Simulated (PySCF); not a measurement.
## Electronic structure of H$_{7}$O$_{3}$PSi$_{2}$ (SMILES O[SiH](O)O[SiH2]P) in real space

The calculation's input:

```
{"job": {"kind": "nmr", "xc": "PBE0", "basis": "pcSseg-1"}, "charge": 0, "multiplicity": 1}
O      1.261656    -0.800451     1.374594
Si     1.623917     0.449058     0.405815
O      2.969886     0.093789    -0.397856
O      0.390235     0.698045    -0.639259
Si    -1.189390     0.581914    -0.927801
P     -2.112559    -0.619310     0.734747
H      0.423400    -0.834398     1.830906
H      1.882506     1.704329     1.072537
H      3.117716    -0.778027    -0.757243
H     -1.750023     1.930957    -0.875780
H     -1.294489    -0.040167    -2.247335
H     -3.408530    -0.528346     0.264647
H     -1.918712    -1.856907     0.144301
```

Command:

```sh
OMP_NUM_THREADS=1 python probes_run.py task.json out
```

Geometry: GFN2-xTB.

Computed with PBE0/pcSseg-1, SCF density, gas phase, non-relativistic in PySCF 2.14.0.

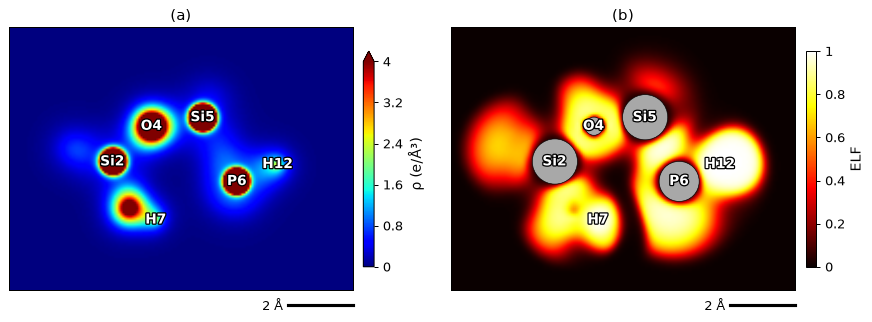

Figure 1. (a) total electron density; (b) ELF on the plane of atoms O4, Si5 and P6. Grey discs cover the atomic cores in the ELF map.

Read the bonding off the picture.

The plane passes through Si, O, P and H nuclei.
Si–O (1.64 Å): ρ is about 1.1 e/Å³ halfway; the ELF peaks at about 0.85 between the atoms (a shared but strongly polarised pair).
Si–P (2.25 Å): the density is about 0.76 e/Å³ at the midpoint; the ELF peaks at about 0.95 between the atoms; a covalent bond.
P–H (1.38 Å): ρ is about 1.1 e/Å³ halfway; the ELF climbs to about 1 towards the hydrogen, as it does in any bond to H.
The ELF also peaks beside O1, P6 and O4, away from the bonds: lone-pair regions.

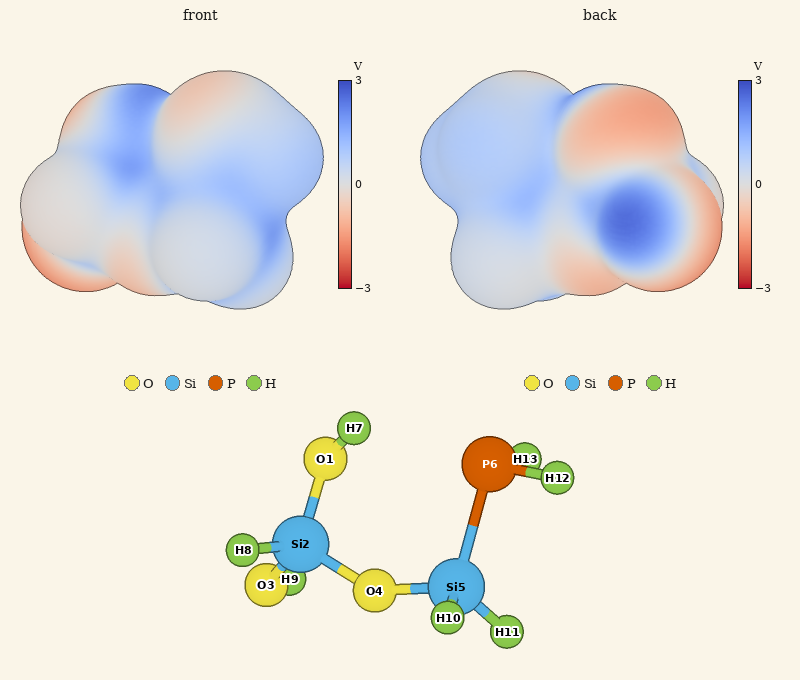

Figure 2. The molecular electrostatic potential painted on the density surface at 0.002 e/bohr³, seen from the front and from behind; the colour scale runs from red (negative) to blue (positive). The bare structure is drawn below in the same view.

Which sites attract a positive test charge, and which a negative one?

A positive charge is drawn to the negative regions and a negative charge to the positive ones. The most negative region (about −1.5 V) lies over O3, the most positive (about +2.4 V) over H9. O3 is a likely acceptor of a hydrogen bond.

The PBE0/pcSseg-1 NMR shielding run behind this (13 atoms in its input) took 29 s of wall time on one thread of Arm Neoverse V1, with a peak memory of 0.72 GiB. The host was shared with other jobs.
